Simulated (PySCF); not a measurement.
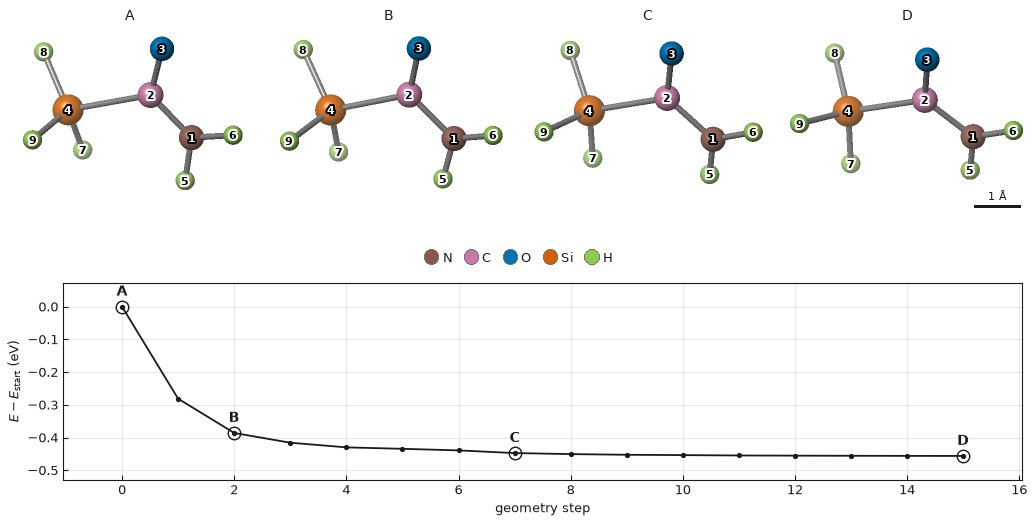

Frames of a relaxation of CH$_{5}$NOSi, marked on the history of the run. Style: ball-and-stick. Shown at a tilt.

The start comes from GFN2-xTB. Its atoms were then displaced at random by about 0.03 Å.

These are results of PySCF, PBE0-D3(BJ)/def2-SVP geometry optimisation, gas phase, not measurements. 

> What happens along the run?

The atom that moves furthest after the best rigid fit is O3 (0.48 Å). Largest moves by element: O 0.48 Å, H 0.43 Å, C 0.17 Å, N 0.11 Å, Si 0.11 Å. Near-neighbour distances that change, for instance: C2–Si4 2.035 → 1.931 Å, Si4–H8 1.417 → 1.490 Å, N1–C2 1.293 → 1.356 Å, N1–H6 1.072 → 1.015 Å. Among the angles between lasting bonds that change: C2–Si4–H7 104.1° → 112.5°, H5–N1–H6 112.2° → 119.2°, C2–Si4–H9 102.6° → 107.7°. Among other motions, groups turn about C2–Si4 by about 30°. After 15 geometry steps the energy has fallen by 0.456 eV. The run took 35 s on 1 thread of Arm Neoverse V1, with other jobs on the host. From step 0 to 2: Si and H atoms move most (0.09 Å), energy −0.386 eV. From step 2 to 7: H5 moves most (0.29 Å), energy −0.061 eV. From step 7 to 15: O3 moves most (0.24 Å), energy −0.009 eV.

```tsv
step	E − E(0), eV
0	0.0000
1	-0.2813
2	-0.3859
3	-0.4157
4	-0.4300
5	-0.4344
6	-0.4392
7	-0.4474
8	-0.4505
9	-0.4526
10	-0.4536
11	-0.4547
12	-0.4552
13	-0.4557
14	-0.4560
15	-0.4562
```
